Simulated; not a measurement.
AlSiH$_{5}$ClOF: geometry relaxation

System: AlSiH$_{5}$ClOF.
Method: RKS PBE0-D4/def2-SVP.

The input holds or restrains some coordinates. It belongs to a series of runs on one base structure; here: pulled along the bonds that form and break, towards end A. Figures and captions count atoms from 1; the log counts them from 0 in places.

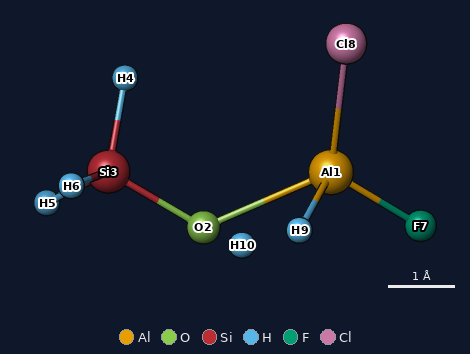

Fig. 1: The starting structure (ball-and-stick view, seen on its broad side; atoms are numbered from 1 in the order of the input). Sticks mark near contacts.

## Input file
```yaml
crystal:
  periodic: [false, false, false]
  atoms:
    - { symbol: Al, position_ang: [0.0, 0.0, 0.0] }
    - { symbol: O, position_ang: [0.0, 0.0, 2.13] }
    - { symbol: Si, position_ang: [-1.3147, -0.4067, 3.0936] }
    - { symbol: H, position_ang: [-2.239, -1.2403, 2.3304] }
    - { symbol: H, position_ang: [-0.8506, -1.1432, 4.2657] }
    - { symbol: H, position_ang: [-1.9987, 0.8095, 3.5233] }
    - { symbol: F, position_ang: [1.4635, 0.0, -0.845] }
    - { symbol: Cl, position_ang: [-1.9312, 0.0, -1.115] }
    - { symbol: H, position_ang: [-0.2326, 1.7497, 0.5865] }
    - { symbol: H, position_ang: [-0.1802, 1.3552, 1.5323] }
basis:
  gaussian: { orbitals: def2-SVP }
hamiltonian:
  xc: pbe0
  dispersion: d4
relax:
  f_tol: 0.15
  max_steps: 25
  restrain:
    - { distance: [0, 8], at: 2.76, k: 30.0 }
    - { distance: [9, 1], at: 2.21, k: 30.0 }
    - { distance: [0, 1], at: 1.78, k: 30.0 }
    - { distance: [9, 8], at: 0.66, k: 30.0 }
```

Hardware: 2 threads of Arm Neoverse V1, 24 GiB of memory available, shared host.

Launch command:
```bash
dft run input.yaml --threads 2 --pin off --max-ram 3072MiB --backend cpu --events-out ev --progress --plain --runs-dir out
```

## Log
```
The last accepted step is kept in [file] (removed where the run ends without a failure and the disk answers)
Engine: dft, aarch64-unknown-linux-gnu
Functional definition: PBE0
  parameter a = 0.25
  parameter kappa = 0.804
  parameter beta = 0.06672455060314922
  exchange = (1 - a)*pbe_x(kappa = kappa, mu = beta*pi^2/3) + a*exact_x
  correlation = pbe_c(beta = beta)
1064 factors; integrals over basis functions are off by at most 3.8e-4 eV
mean field evaluation 1: about -31812.4311 eV, gradient 5.7e1 eV
mean field evaluation 2: about -31791.0133 eV, gradient 1.2e2 eV
mean field evaluation 4: about -31818.1810 eV, gradient 7.3e0 eV
mean field evaluation 8: about -31818.2839 eV, gradient 6.5e-2 eV
mean field -31818.28391350 eV, -1169.3003666135 hartree, gradient 7.1e-5 eV, S^2 0.000000; 0 other end points of the search recorded, 0 dependent functions left out
the calculation of the forces begins
reference -31818.28394637 eV, -1169.3003678215 hartree; 33, 33 occupied and 74, 74 virtual orbitals, 1064 factors
relax step   1: F+E_penalty+E_count = -31818.48745831 eV  Δ(F+E_penalty+E_count) = +0.000e0 eV  max|allowed force component| = 2.947e0 eV/Å  E_restraint = 23.72985220 eV  max|allowed force component, restraints' pulls added| = 2.386e1 eV/Å  Δτ_max = 0.0000 Å  (25 SCF iters, accepted)
  distance Al 0 - H 8 = 1.8600 Å
  distance H 9 - O 1 = 1.4921 Å
  distance Al 0 - O 1 = 2.1300 Å
  distance H 9 - H 8 = 1.0261 Å
these checks for a lower state are left out or cut short: starts, cluster_reference, orbital_swaps, neighbouring_geometries, increment
1064 factors; integrals over basis functions are off by at most 4.0e-4 eV
mean field evaluation 16: about -31818.0885 eV, gradient 1.2e1 eV
mean field -31818.77431778 eV, -1169.3183886387 hartree, gradient 1.7e-5 eV, S^2 0.000000; 0 other end points of the search recorded, 0 dependent functions left out
the calculation of the forces begins
reference -31818.77435030 eV, -1169.3183898336 hartree; 33, 33 occupied and 74, 74 virtual orbitals, 1064 factors
relax step   2: F+E_penalty+E_count = -31818.97091873 eV  Δ(F+E_penalty+E_count) = -4.835e-1 eV  max|allowed force component| = 3.057e0 eV/Å  E_restraint = 9.75084198 eV  max|allowed force component, restraints' pulls added| = 1.604e1 eV/Å  Δτ_max = 0.1949 Å  (35 SCF iters, accepted)
  distance Al 0 - H 8 = 2.1802 Å
  distance H 9 - O 1 = 1.7435 Å
  distance Al 0 - O 1 = 2.0384 Å
  distance H 9 - H 8 = 0.8318 Å
these checks for a lower state are left out or cut short: starts, cluster_reference, orbital_swaps, neighbouring_geometries, increment
1064 factors; integrals over basis functions are off by at most 4.1e-4 eV
mean field -31819.22300271 eV, -1169.3348775055 hartree, gradient 1.8e-5 eV, S^2 0.000000; 0 other end points of the search recorded, 0 dependent functions left out
the calculation of the forces begins
reference -31819.22303476 eV, -1169.3348786836 hartree; 33, 33 occupied and 74, 74 virtual orbitals, 1064 factors
relax step   3: F+E_penalty+E_count = -31819.42262084 eV  Δ(F+E_penalty+E_count) = -4.517e-1 eV  max|allowed force component| = 2.567e0 eV/Å  E_restraint = 1.81570808 eV  max|allowed force component, restraints' pulls added| = 8.839e0 eV/Å  Δτ_max = 0.1946 Å  (30 SCF iters, accepted)
  distance Al 0 - H 8 = 2.4771 Å
  distance H 9 - O 1 = 2.0501 Å
  distance Al 0 - O 1 = 1.8945 Å
  distance H 9 - H 8 = 0.7085 Å
these checks for a lower state are left out or cut short: starts, cluster_reference, orbital_swaps, neighbouring_geometries, increment
1064 factors; integrals over basis functions are off by at most 4.3e-4 eV
mean field evaluation 32: about -31819.8314 eV, gradient 2.0e-1 eV
mean field -31819.84584447 eV, -1169.3577665183 hartree, gradient 2.2e-5 eV, S^2 0.000000; 0 other end points of the search recorded, 0 dependent functions left out
the calculation of the forces begins
reference -31819.84587652 eV, -1169.3577676958 hartree; 33, 33 occupied and 74, 74 virtual orbitals, 1064 factors
relax step   4: F+E_penalty+E_count = -31820.04589381 eV  Δ(F+E_penalty+E_count) = -6.233e-1 eV  max|allowed force component| = 1.819e0 eV/Å  E_restraint = 0.09234105 eV  max|allowed force component, restraints' pulls added| = 2.320e0 eV/Å  Δτ_max = 0.1943 Å  (28 SCF iters, accepted)
  distance Al 0 - H 8 = 2.7028 Å
  distance H 9 - O 1 = 2.2116 Å
  distance Al 0 - O 1 = 1.7544 Å
  distance H 9 - H 8 = 0.7072 Å
these checks for a lower state are left out or cut short: starts, cluster_reference, orbital_swaps, neighbouring_geometries, increment
1064 factors; integrals over basis functions are off by at most 4.6e-4 eV
mean field -31820.16841647 eV, -1169.3696208205 hartree, gradient 8.3e-6 eV, S^2 0.000000; 0 other end points of the search recorded, 0 dependent functions left out
the calculation of the forces begins
reference -31820.16844893 eV, -1169.3696220135 hartree; 33, 33 occupied and 74, 74 virtual orbitals, 1064 factors
relax step   5: F+E_penalty+E_count = -31820.36673124 eV  Δ(F+E_penalty+E_count) = -3.208e-1 eV  max|allowed force component| = 1.223e0 eV/Å  E_restraint = 0.11881940 eV  max|allowed force component, restraints' pulls added| = 9.075e-1 eV/Å  Δτ_max = 0.2000 Å  (30 SCF iters, accepted)
  distance Al 0 - H 8 = 2.7157 Å
  distance H 9 - O 1 = 2.2207 Å
  distance Al 0 - O 1 = 1.7489 Å
  distance H 9 - H 8 = 0.7298 Å
these checks for a lower state are left out or cut short: starts, cluster_reference, orbital_swaps, neighbouring_geometries, increment
1064 factors; integrals over basis functions are off by at most 4.9e-4 eV
mean field -31820.25202340 eV, -1169.3726933185 hartree, gradient 1.0e-5 eV, S^2 0.000000; 0 other end points of the search recorded, 0 dependent functions left out
the calculation of the forces begins
reference -31820.25205580 eV, -1169.3726945090 hartree; 33, 33 occupied and 74, 74 virtual orbitals, 1064 factors
relax step   6: F+E_penalty+E_count = -31820.45002683 eV  Δ(F+E_penalty+E_count) = -8.330e-2 eV  max|allowed force component| = 1.103e0 eV/Å  E_restraint = 0.12610327 eV  max|allowed force component, restraints' pulls added| = 1.384e0 eV/Å  Δτ_max = 0.1434 Å  (28 SCF iters, accepted)
  distance Al 0 - H 8 = 2.7743 Å
  distance H 9 - O 1 = 2.2352 Å
  distance Al 0 - O 1 = 1.7357 Å
  distance H 9 - H 8 = 0.7348 Å
these checks for a lower state are left out or cut short: starts, cluster_reference, orbital_swaps, neighbouring_geometries, increment
1064 factors; integrals over basis functions are off by at most 4.3e-4 eV
mean field -31820.23377815 eV, -1169.3720228181 hartree, gradient 8.3e-6 eV, S^2 0.000000; 0 other end points of the search recorded, 0 dependent functions left out
the calculation of the forces begins
reference -31820.23381087 eV, -1169.3720240204 hartree; 33, 33 occupied and 74, 74 virtual orbitals, 1064 factors
relax step   7: F+E_penalty+E_count = -31820.43265668 eV  Δ(F+E_penalty+E_count) = +1.737e-2 eV  max|allowed force component| = 1.545e0 eV/Å  E_restraint = 0.09271584 eV  max|allowed force component, restraints' pulls added| = 8.142e-1 eV/Å  Δτ_max = 0.2000 Å  (28 SCF iters, accepted)
  distance Al 0 - H 8 = 2.7543 Å
  distance H 9 - O 1 = 2.2195 Å
  distance Al 0 - O 1 = 1.7319 Å
  distance H 9 - H 8 = 0.7212 Å
these checks for a lower state are left out or cut short: starts, cluster_reference, orbital_swaps, neighbouring_geometries, increment
1064 factors; integrals over basis functions are off by at most 4.3e-4 eV
mean field evaluation 64: about -31820.2751 eV, gradient 7.7e-6 eV
mean field -31820.27507687 eV, -1169.3735405180 hartree, gradient 7.6e-6 eV, S^2 0.000000; 0 other end points of the search recorded, 0 dependent functions left out
the calculation of the forces begins
reference -31820.27510966 eV, -1169.3735417227 hartree; 33, 33 occupied and 74, 74 virtual orbitals, 1064 factors
relax step   8: F+E_penalty+E_count = -31820.47050467 eV  Δ(F+E_penalty+E_count) = -3.785e-2 eV  max|allowed force component| = 1.419e0 eV/Å  E_restraint = 0.08851368 eV  max|allowed force component, restraints' pulls added| = 1.302e-1 eV/Å  Δτ_max = 0.1998 Å  (29 SCF iters, accepted)
```

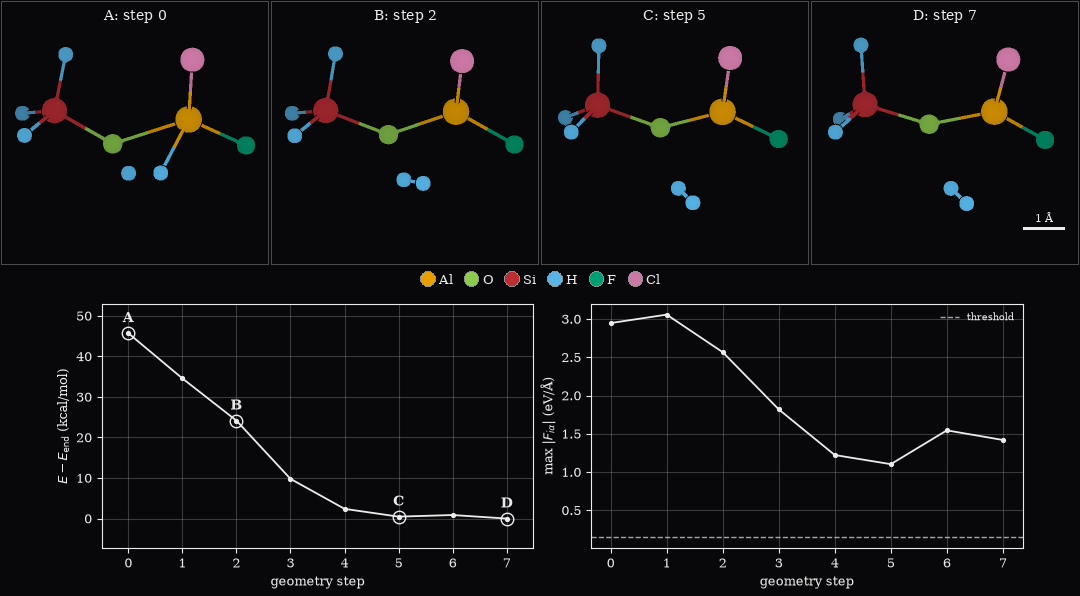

Fig. 2: Frames of the restrained relaxation (ball-and-stick view, seen at a tilt) above the curves, on which the letters mark them (the first geometry is step 0 here and step 1 in the log).

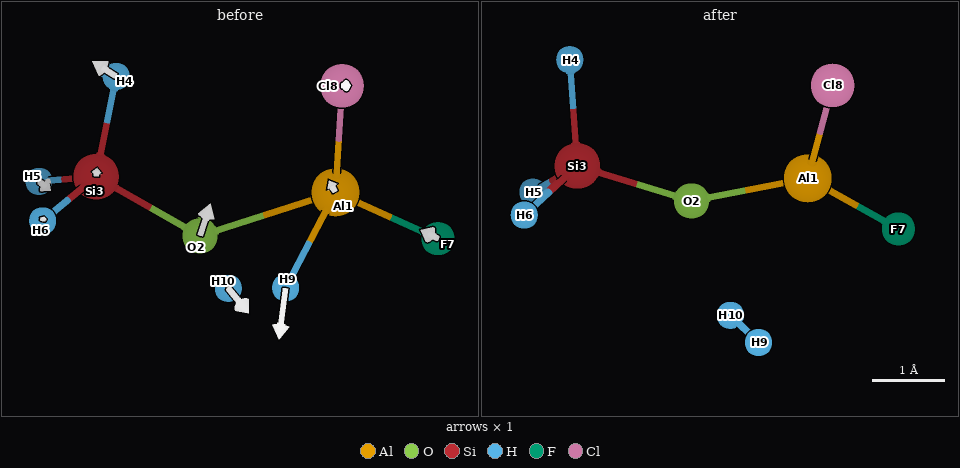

Fig. 3: Before (left) and after (right) the restrained relaxation, at one scale (ball-and-stick view, seen at a tilt). The white arrows give the displacements, at true length. After 7 geometry steps the energy has fallen by 45.7 kcal/mol. Largest force component: 2.9 eV/Å at the start, 1.4 eV/Å at the end. H9 moves most after the best rigid fit: 0.80 Å. Largest moves by element: H 0.80 Å, O 0.55 Å, F 0.37 Å, Al 0.23 Å, Cl 0.19 Å, Si 0.16 Å. Distances before and after: Al1–H9 1.860 → 2.753 Å, Al1–O2 2.130 → 1.737 Å, H9–H10 1.026 → 0.722 Å, Al1–Cl8 2.230 → 2.076 Å. New bonds form: H9–H10 (1.03 → 0.72 Å). Among the angles that change: Al1–O2–Si3 125.0° → 147.2°. (Atoms are counted from 1 in the order of the input.)

```
  distance Al 0 - H 8 = 2.7533 Å
  distance H 9 - O 1 = 2.2187 Å
  distance Al 0 - O 1 = 1.7366 Å
  distance H 9 - H 8 = 0.7224 Å
1064 factors; integrals over basis functions are off by at most 4.3e-4 eV
mean field -31820.27507687 eV, -1169.3735405180 hartree, gradient 7.6e-6 eV, S^2 0.000000; 1 other end points of the search recorded, 0 dependent functions left out
the calculation of the forces begins
reference -31820.27510966 eV, -1169.3735417227 hartree; 33, 33 occupied and 74, 74 virtual orbitals, 1064 factors
Total energy: -31820.47053746 eV, -1169.3807235619 hartree
Atom 0 at    -0.117486    -0.167052     0.063828 Å, force    -0.192698     0.177534     1.419214 eV/Å
Atom 1 at    -0.336678    -0.236232     1.785169 Å, force     0.005805    -0.255732    -1.172398 eV/Å
Atom 2 at    -1.362858    -0.562127     3.051977 Å, force     0.114767     0.007856    -0.056942 eV/Å
Atom 3 at    -2.409965    -1.550200     2.646026 Å, force     0.013703     0.004001    -0.006889 eV/Å
Atom 4 at    -0.579392    -1.122317     4.192062 Å, force    -0.010398     0.011359    -0.023016 eV/Å
Atom 5 at    -2.034682     0.698487     3.485799 Å, force    -0.005033     0.017728     0.011460 eV/Å
Atom 6 at     1.413249    -0.194135    -0.548051 Å, force     0.027477    -0.025834    -0.046292 eV/Å
Atom 7 at    -1.757428    -0.119810    -1.207434 Å, force     0.021189    -0.026476    -0.039293 eV/Å
Atom 8 at    -0.002706     2.481038     0.809040 Å, force     0.224646     1.300109    -1.114653 eV/Å
Atom 9 at    -0.095554     1.896550     1.223384 Å, force    -0.199458    -1.210545     1.028809 eV/Å
Dipole moment:    -0.153159     0.043129     0.165055 e Å
```

## Trajectory as extended XYZ (Å, eV, eV/Å), 8 frames, from step=1 to step=8
```
10
Properties=species:S:1:pos:R:3:forces:R:3 step=1 energy=-31818.48746
Al    0.0000    0.0000    0.0000   -0.9241   1.5424   1.5789
O     0.0000    0.0000    2.1300   -0.2314   0.1554  -2.9472
Si   -1.3147   -0.4067    3.0936    0.6070  -0.1352  -0.1971
H    -2.2390   -1.2403    2.3304   -0.4886  -0.3936  -0.3233
H    -0.8506   -1.1432    4.2657    0.1683  -0.2995   0.5069
H    -1.9987    0.8095    3.5233   -0.3128   0.5685   0.1697
F     1.4635    0.0000   -0.8450   -0.9607  -0.3883   0.7483
Cl   -1.9312    0.0000   -1.1150    1.7019  -0.4341   1.0520
H    -0.2326    1.7497    0.5865    0.1494  -0.2078   1.3812
H    -0.1802    1.3552    1.5323    0.2911  -0.4078  -1.9695
10
Properties=species:S:1:pos:R:3:forces:R:3 step=2 energy=-31818.97092
Al    0.0103   -0.1537    0.0369   -0.9053   1.4710   2.1865
O     0.0101   -0.1156    2.0750   -0.3900  -0.7450  -3.0575
Si   -1.3079   -0.4105    3.0893    0.8844  -0.2898  -0.7413
H    -2.2444   -1.2438    2.3287   -0.5547  -0.3293  -0.1513
H    -0.8493   -1.1461    4.2703    0.1432  -0.2041   0.4554
H    -1.9990    0.8143    3.5231   -0.0898   0.4629   0.0330
F     1.4541   -0.0053   -0.8370   -1.1000  -0.4044   0.8487
Cl   -1.9111   -0.0071   -1.1019    1.8421  -0.4361   1.1449
H    -0.2521    1.9062    0.7010    0.0332  -0.1066   0.5674
H    -0.1943    1.4858    1.4164    0.1369   0.5814  -1.2858
10
Properties=species:S:1:pos:R:3:forces:R:3 step=3 energy=-31819.42262
Al    0.0159   -0.3090    0.0956   -0.6119   1.7627   1.4894
O     0.0162   -0.2665    1.9896   -0.5803  -0.4329  -2.5665
Si   -1.2909   -0.4196    3.0701    0.6788  -0.4819  -0.8108
H    -2.2565   -1.2496    2.3286   -0.5212  -0.2262  -0.0056
H    -0.8467   -1.1476    4.2753    0.1706  -0.0591   0.2236
H    -1.9936    0.8184    3.5189    0.2776   0.2453  -0.2105
F     1.4278   -0.0133   -0.8162   -1.2269  -0.6334   1.0327
Cl   -1.8730   -0.0161   -1.0770    1.7515  -0.5864   1.1891
H    -0.2697    2.0590    0.7642   -0.2530   1.5264  -2.1011
H    -0.2129    1.6687    1.3527    0.3148  -1.1146   1.7596
10
Properties=species:S:1:pos:R:3:forces:R:3 step=4 energy=-31820.04589
Al   -0.0085   -0.3552    0.1346   -0.0255   1.4029   0.1599
O    -0.0103   -0.3520    1.8890   -0.6881  -0.1935  -0.6872
Si   -1.2765   -0.4554    3.0263    0.3655  -0.2975  -0.4815
H    -2.2990   -1.2713    2.3321   -0.3388  -0.1630   0.0807
H    -0.8247   -1.1422    4.2682    0.1764  -0.0175  -0.0811
H    -1.9477    0.8172    3.4801    0.4265   0.0212  -0.3602
F     1.3975   -0.0763   -0.7651   -0.8737  -0.5349   0.8009
Cl   -1.8084   -0.0669   -1.0194    0.9129  -0.4521   0.7161
H    -0.2944    2.2450    0.8143   -0.3067   1.5954  -1.8191
H    -0.2114    1.7814    1.3418    0.3516  -1.3610   1.6715
10
Properties=species:S:1:pos:R:3:forces:R:3 step=5 energy=-31820.36673
Al   -0.0585   -0.2109    0.1438    0.2625   0.3077   0.4759
O    -0.0780   -0.3367    1.8880   -0.2255   0.0180  -1.2225
Si   -1.2997   -0.5132    3.0162    0.0078  -0.1269   0.0554
H    -2.3301   -1.3978    2.4101   -0.1790  -0.0891   0.0479
H    -0.7773   -1.1334    4.2678    0.0999  -0.0043  -0.0794
H    -1.9567    0.7813    3.4023    0.1896  -0.0099  -0.1883
F     1.3906   -0.1463   -0.7012   -0.6915  -0.1107   0.5416
Cl   -1.8259   -0.1093   -1.0125    0.4903  -0.1255   0.4146
H    -0.1843    2.4071    0.8544   -0.0405   1.0712  -0.8857
H    -0.1636    1.7834    1.2328    0.0864  -0.9305   0.8407
10
Properties=species:S:1:pos:R:3:forces:R:3 step=6 energy=-31820.45003
Al   -0.1076   -0.1981    0.1217    0.7295   0.2137   0.7303
O    -0.1448   -0.2988    1.8540   -0.1758  -0.1490  -1.1031
Si   -1.3306   -0.5411    3.0008    0.0634  -0.0195   0.1484
H    -2.3416   -1.5057    2.4658   -0.0194   0.0162   0.0684
H    -0.7161   -1.0881    4.2515   -0.0321   0.0258  -0.1315
H    -2.0116    0.7549    3.3299    0.0564  -0.0807  -0.0644
F     1.3613   -0.1546   -0.6806   -0.6245  -0.0562   0.4008
Cl   -1.8457   -0.1792   -1.0139   -0.0194  -0.0380   0.0333
H    -0.0580    2.4703    0.8791    0.0359   0.8795  -0.7871
H    -0.0889    1.8643    1.2935   -0.0138  -0.7918   0.7051
10
Properties=species:S:1:pos:R:3:forces:R:3 step=7 energy=-31820.43266
Al   -0.0533   -0.1677    0.0786   -1.0343   0.1099   1.5450
O    -0.3189   -0.2250    1.7890    0.6075  -0.1913  -1.2204
Si   -1.3686   -0.5535    3.0211   -0.1580   0.0450   0.0633
H    -2.4099   -1.5222    2.5587   -0.0049  -0.0071   0.0514
H    -0.6313   -1.1291    4.1811    0.0206  -0.0202   0.0054
H    -2.0343    0.7173    3.4448   -0.0026  -0.0377   0.0205
F     1.4104   -0.1766   -0.6442    0.5172   0.0064  -0.1324
Cl   -1.8016   -0.2190   -1.0398    0.0226   0.0063  -0.2174
H    -0.0314    2.4816    0.8313    0.0702   1.3267  -1.2144
H    -0.0446    1.9182    1.2813   -0.0382  -1.2380   1.0990
10
Properties=species:S:1:pos:R:3:forces:R:3 step=8 energy=-31820.47051
Al   -0.1175   -0.1671    0.0638   -0.1927   0.1775   1.4192
O    -0.3367   -0.2362    1.7852    0.0058  -0.2557  -1.1724
Si   -1.3629   -0.5621    3.0520    0.1148   0.0079  -0.0569
H    -2.4100   -1.5502    2.6460    0.0137   0.0040  -0.0069
H    -0.5794   -1.1223    4.1921   -0.0104   0.0114  -0.0230
H    -2.0347    0.6985    3.4858   -0.0050   0.0177   0.0115
F     1.4132   -0.1941   -0.5481    0.0275  -0.0258  -0.0463
Cl   -1.7574   -0.1198   -1.2074    0.0212  -0.0265  -0.0393
H    -0.0027    2.4810    0.8090    0.2246   1.3001  -1.1147
H    -0.0956    1.8965    1.2234   -0.1995  -1.2105   1.0288
```

## Results in brief

| quantity | value |
| --- | --- |
| outcome | converged under the restraints of the input |
| total energy | −31820.4705 eV |
| mean-field energy | −31820.2751 eV |
| largest force (length of the vector) at the end, held atoms and coordinates included | 1.727 eV/Å |
| wall time | 31 s (CPU time 60 s) |
| peak memory | 0.24 GiB |
